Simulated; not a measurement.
# Neighbours in YI₃, shell by shell

YI₃ in the cubic space group Pm3̄m; a = 5.878 Å. The picture shows the structure after relaxing cell and atoms with LDA.

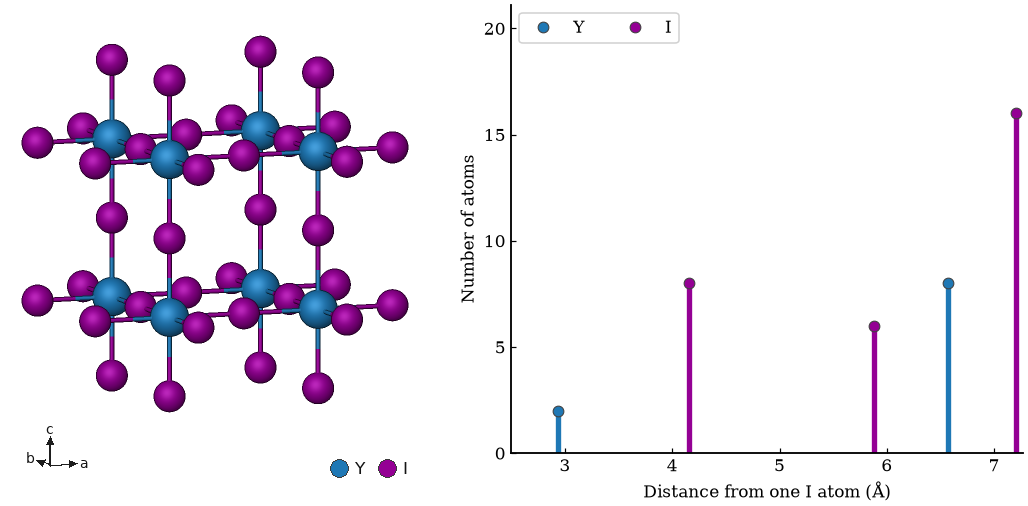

Counting outward from one I, the atoms come in shells: 2 Y at 2.94 Å, 8 I at 4.16 Å, 6 I at 5.88 Å and 8 Y at 6.57 Å. A pair distribution function has its peaks at these distances, each broadened by the atoms' motion. The nearest other I atoms lie 4.16 Å away, 1.41 times as far as the first shell.

| distance (Å) | element | atoms |
| --- | --- | --- |
| 2.939 | Y | 2 |
| 4.157 | I | 8 |
| 5.878 | I | 6 |
| 6.572 | Y | 8 |
| 7.199 | I | 16 |

The structure was constructed for the calculation and doesn't come from an experiment.

The run (cell relaxation, LDA, YI3, 4 atoms, k-mesh 4×4×4, cutoff 420 eV) took 5 s on 4 threads of Arm Neoverse V2, shared host.
